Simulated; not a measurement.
# MoSi₂N₄ bilayer: electron bands

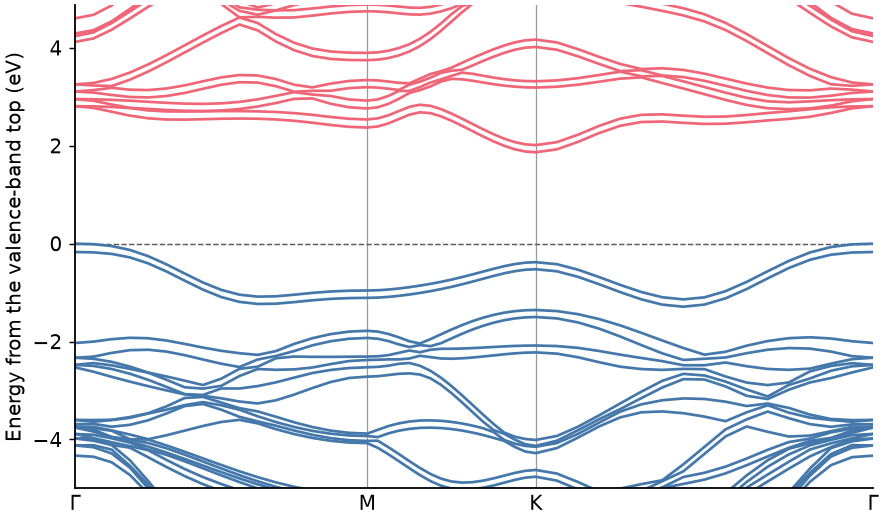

MoSi₂N₄ bilayer; a = 2.886 Å in the plane. The bands below were taken from a PBE calculation by the program (a plane-wave cutoff of 420 eV and 18 × 18 × 1 k-points). Zero is the top of the valence band.

Along this path the valence-band top lies at Γ and the conduction-band bottom at K. The gap between them is 1.87 eV and indirect; the smallest vertical gap is 2.25 eV, at K. Gaps from PBE tend to fall short of measured ones, often by a third or more. The run leaves out spin–orbit coupling, which splits some of these bands by up to a few tenths of an eV.

Run time: 61 s on 4 threads of Intel Xeon at 2.50GHz (Skylake/Cascade Lake), shared host (SCF, bands and DOS, PBE-D3(BJ), Si2MoN4, 14 atoms, k-mesh 18×18×1, cutoff 420 eV).
